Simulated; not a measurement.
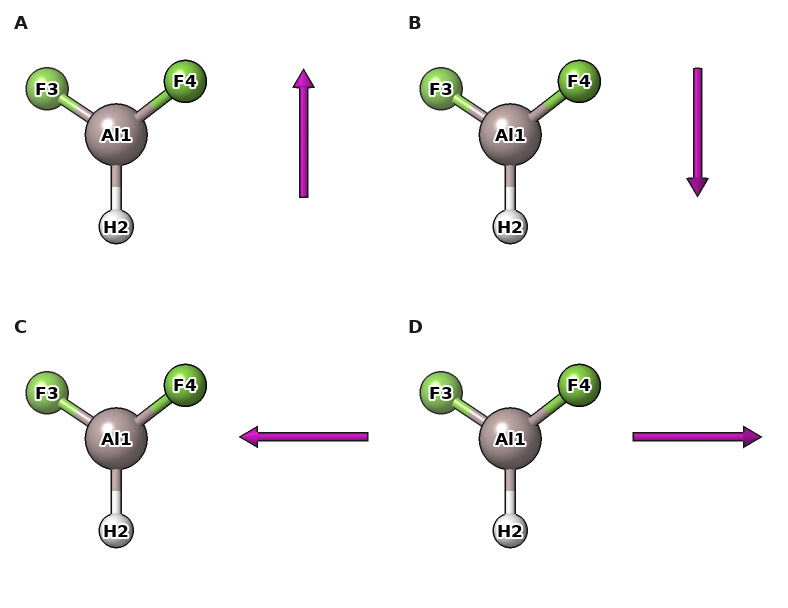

The same molecule four times, each with an arrow. The computed structure is the end point of a PBE0-D4/def2-TZVP optimisation. Level of theory: RKS PBE0-D4/def2-TZVP.

> Which arrow points along the dipole moment, from the negative to the positive end?

B. The dipole moment is 1.36 D; it points from the side of F3, F4 to the side of H2 (the outermost atoms at the two ends).

Timing: the PBE0-D4/def2-TZVP relaxation behind this (4 atoms in its input) needed 8 s of wall time on 2 threads of Intel Xeon Platinum 8375C. The host was shared, so the time is rough. The program was a development build.
